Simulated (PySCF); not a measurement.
Run report: Cd⁺, atomic calculation

Cd⁺, configuration 1s2 2s2 2p6 3s2 3p6 3d10 4s2 4p6 4d9 5s1 6s1, multiplicity 4. Computed at this level: unrestricted HF, def2-QZVPPD with ECP28, scalar-relativistic core potential (PySCF).

**Input**
```python
from pyscf import gto, scf, dft, mp, cc
mol = gto.M(atom="Cd 0 0 0", charge=1, spin=3, symmetry="D2h",
            basis="def2-QZVPPD",
            ecp="def2-QZVPPD")
mf = scf.UHF(mol)
mf.irrep_nelec = {'Ag': (5, 2), 'B1g': (1, 1), 'B2g': (1, 1), 'B3g': (1, 1), 'B1u': (1, 1), 'B2u': (1, 1), 'B3u': (1, 1)}
mf.kernel()
```

The script is an equivalent of what the driver set up; the driver started from orbitals of its own, so the log can be shorter than this script's would be, and it computed the properties (radii, ⟨L²⟩, response) afterwards. It held the occupations shell by shell, which the script's counts by irreducible representation don't always enforce.

**The program's output (extracts)**
```
damping factor = 0
level_shift factor = 0
DIIS = <class 'pyscf.scf.diis.CDIIS'>
diis_start_cycle = 1
diis_space = 10
diis_damp = 0
SCF conv_tol = 1e-09
SCF conv_tol_grad = None
number electrons alpha = 11  beta = 8
cycle= 1 E= -165.933018931214  delta_E= -0.00751  |g|= 0.035  |ddm|= 0.0524
cycle= 2 E= -165.933256036747  delta_E= -0.000237  |g|= 0.00733  |ddm|= 0.00953
cycle= 3 E= -165.933269710194  delta_E= -1.37e-05  |g|= 0.000782  |ddm|= 0.00606
cycle= 4 E= -165.933270171844  delta_E= -4.62e-07  |g|= 0.000315  |ddm|= 0.00225
cycle= 5 E= -165.933270284122  delta_E= -1.12e-07  |g|= 0.000108  |ddm|= 0.00142
cycle= 6 E= -165.933270306488  delta_E= -2.24e-08  |g|= 2.73e-05  |ddm|= 0.000833
cycle= 7 E= -165.93327030871  delta_E= -2.22e-09  |g|= 3.78e-06  |ddm|= 0.000351
cycle= 8 E= -165.933270308756  delta_E= -4.64e-11  |g|= 7.51e-07  |ddm|= 5.4e-05
converged SCF energy = -165.933270308756  <S^2> = 3.7522075  2S+1 = 4.0011036
```

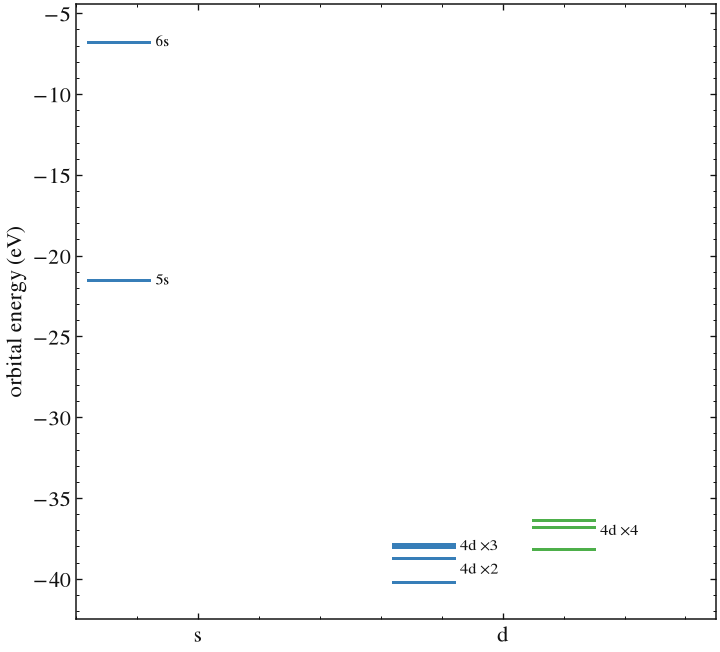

Orbital energies of the mean field, from the top down to −40.2 eV, by angular momentum, α spin at the left of each column and β at the right; ×n counts the orbitals under one label. Empty levels that the record names by l alone aren't drawn. The highest filled orbital is 6s α at −6.79 eV, the lowest empty one d β at −17.7 eV.

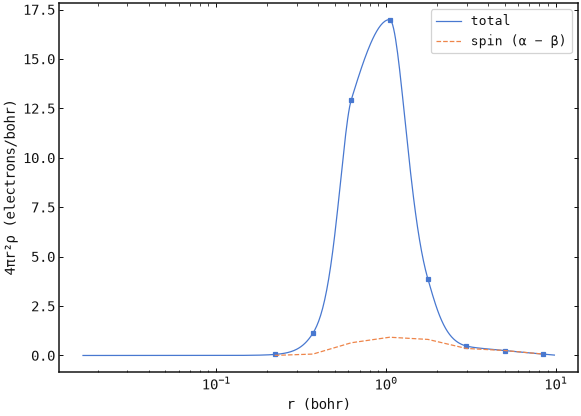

Spherically averaged radial density 4πr²ρ of the mean field (valence electrons alone, under a core potential) and its spin part; markers are the stored points, which are sparse, and the line is a monotone interpolation between them. The largest stored value is 17.0 electrons/bohr at r = 1.1 bohr. Root-mean-square radii of the shells: 4s 0.941, 4p 1.03, 4d 1.31, 5s 2.61, 6s 6.15 bohr.

**Key numbers**

```tsv
quantity	value
outcome	converged
total energy (valence electrons, under a core potential)	−165.933270 hartree
⟨S²⟩	3.752
⟨L²⟩	6.03
SCF iterations	8
hardware	1 CPU thread, shared host
CPU time	1.6 s (integrals apart)
```

**Notes**

The driver held the occupations shell by shell, and empty p levels lie below the filled 6s. This is not the ground configuration of the species.
